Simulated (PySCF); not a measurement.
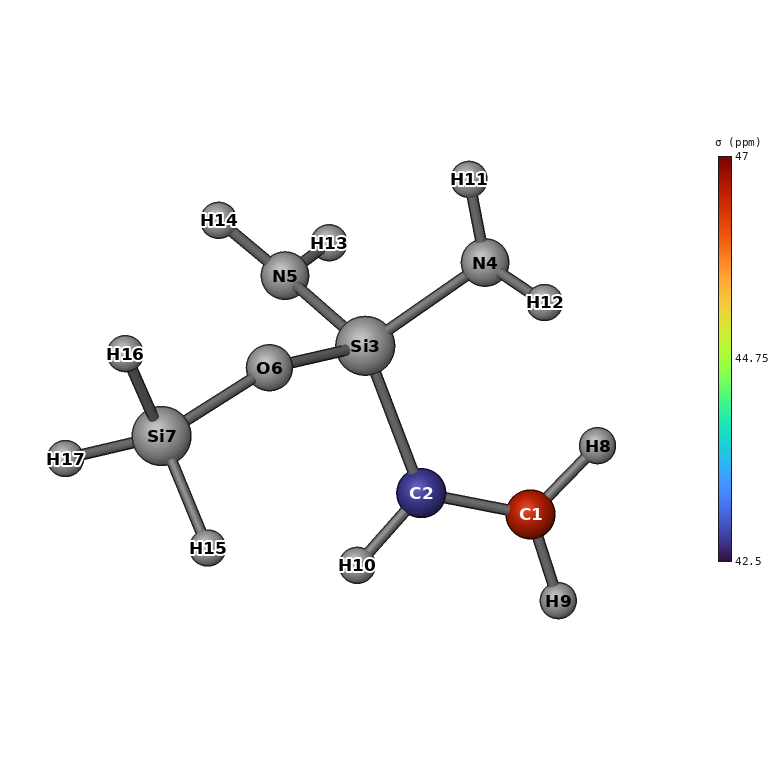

Atoms are coloured by their isotropic NMR shieldings (C only, the others grey). The geometry was computed by an optimisation with GFN2-xTB. No frequency run is at hand to confirm it as a minimum. Properties computed with GIAO PBE0/pcSseg-1 NMR shielding, non-relativistic, gas phase (PySCF 2.14.0).

List the isotropic NMR shieldings of the C atoms.

| atom | σ (ppm) |
| --- | --- |
| C1 | 46.6 |
| C2 | 42.8 |

The geometry is semi-empirical. Around Si such bond lengths and angles can be off by a tenth of an ångström or more and by several degrees, and values that hang on the shape move with them.

The PBE0/pcSseg-1 NMR shielding run behind this (17 atoms in its input) took 67 s of wall time on one thread of Arm Neoverse N1, with a peak memory of 0.83 GiB. The host was shared, so the time is rough.
